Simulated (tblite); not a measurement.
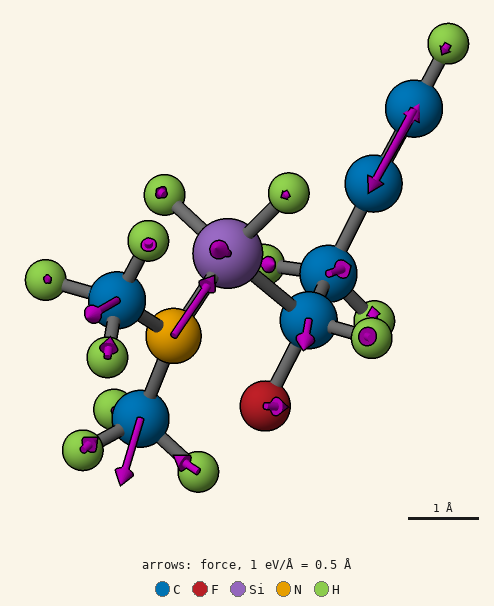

Starting geometry of C$_{6}$H$_{12}$FNSi with the computed forces as purple arrows. The picture is a ball-and-stick view, seen from a free direction.

Computed with GFN2-xTB geometry optimisation, gas phase (tblite 0.8.0). 

### Is this structure relaxed? If not, where do the atoms go?

It isn't relaxed: the largest force vector, on a C atom, is 2.81 eV/Å. The final displacements have little in common with the starting forces (cosine between the two patterns 0.12). After 190 geometry steps the energy has fallen by 14.8 kcal/mol. The largest move after the best rigid fit is that of an H atom, 1.65 Å. Largest moves by element: H 1.65 Å, C 0.96 Å, F 0.89 Å, Si 0.69 Å, N 0.20 Å. Some distances before and after: N–Si 1.762 → 1.715 Å, C–Si 1.875 → 1.918 Å, C–H 1.130 → 1.093 Å, C–C 1.494 → 1.527 Å. Among the angles between lasting bonds that change: Si–N–C 115.6° → 123.0°, Si–C–H 106.5° → 112.7°, C–C–H 115.4° → 109.4°. Among other motions, groups turn about C–N by about 55°, C–Si by about 40°. The run took 2.2 s on 1 thread of Intel(R) Xeon(R) Processor (shared host).
